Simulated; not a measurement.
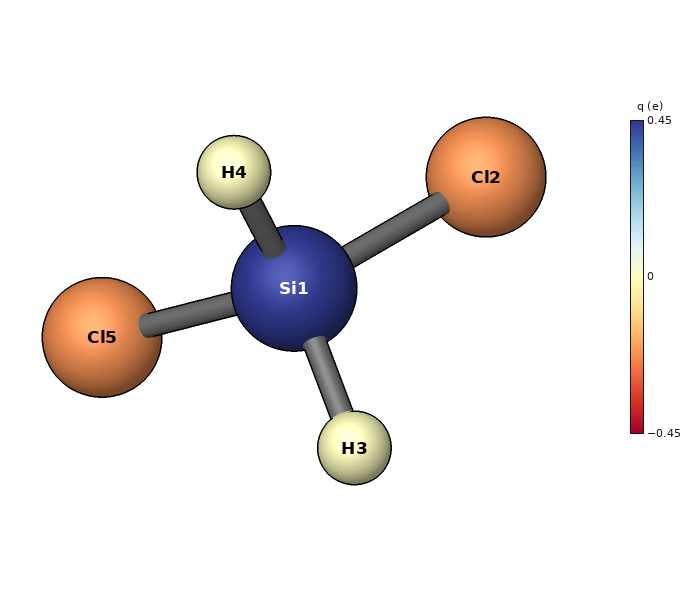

Atoms are coloured by their Mulliken charges. Computed geometry: PBE0-D4/def2-TZVP optimisation. Level of theory: RKS PBE0-D4/def2-TZVP.

Give the Mulliken charges atom by atom.

```
atom  value (e)
 Si1       0.44
 Cl2      −0.22
  H3       0.00
  H4       0.00
 Cl5      −0.22
```

Mulliken values depend strongly on the basis set and can even reverse the polarity of a bond.

Cost: the PBE0-D4/def2-TZVP vibrational analysis behind this (5 atoms in its input) needed 55 s (wall time) on 8 threads of Intel Xeon at 2.5 GHz. The host was shared with other jobs. The program was a development build.
